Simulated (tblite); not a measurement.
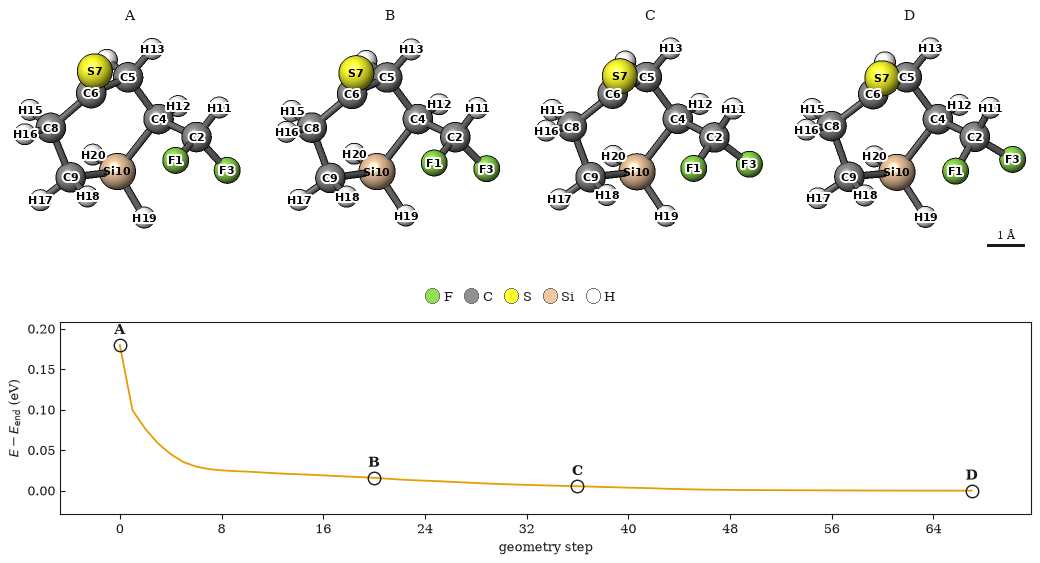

Frames of a relaxation of C₆H₁₀F₂SSi, marked on the history of the run. The picture is a ball-and-stick view, seen at a tilt.

Theory: tblite 0.8.0, GFN2-xTB geometry optimisation, gas phase. 

Q: What happens along the run?

A: The largest move after the best rigid fit is that of an F atom, 0.37 Å. By element the largest moves are F 0.37 Å, H 0.35 Å, S 0.28 Å, C 0.07 Å, Si 0.04 Å. Among the contacts that change: C–S 1.680 → 1.624 Å, C–C 1.526 → 1.496 Å, H–Si 1.481 → 1.458 Å, C–Si 1.879 → 1.901 Å. Among the angles between lasting bonds that change: Si–C–H 105.8° → 111.1°, C–Si–H 113.4° → 110.6°, H–C–H 105.9° → 108.3°. Over 67 geometry steps the energy falls by 0.180 eV. From step 0 to 20: an F atom moves most (0.10 Å), energy −0.164 eV. From step 20 to 36: F and H atoms move most (0.18 Å), energy −0.010 eV. From step 36 to 67: an F atom moves most (0.16 Å), energy −0.005 eV.

A run of the GFN2-xTB geometry optimisation behind this (20 atoms in its input) took 1.3 s of wall time on one thread of Intel Xeon, with a peak memory of 0.18 GiB. The host was shared with other jobs, which can slow a run.
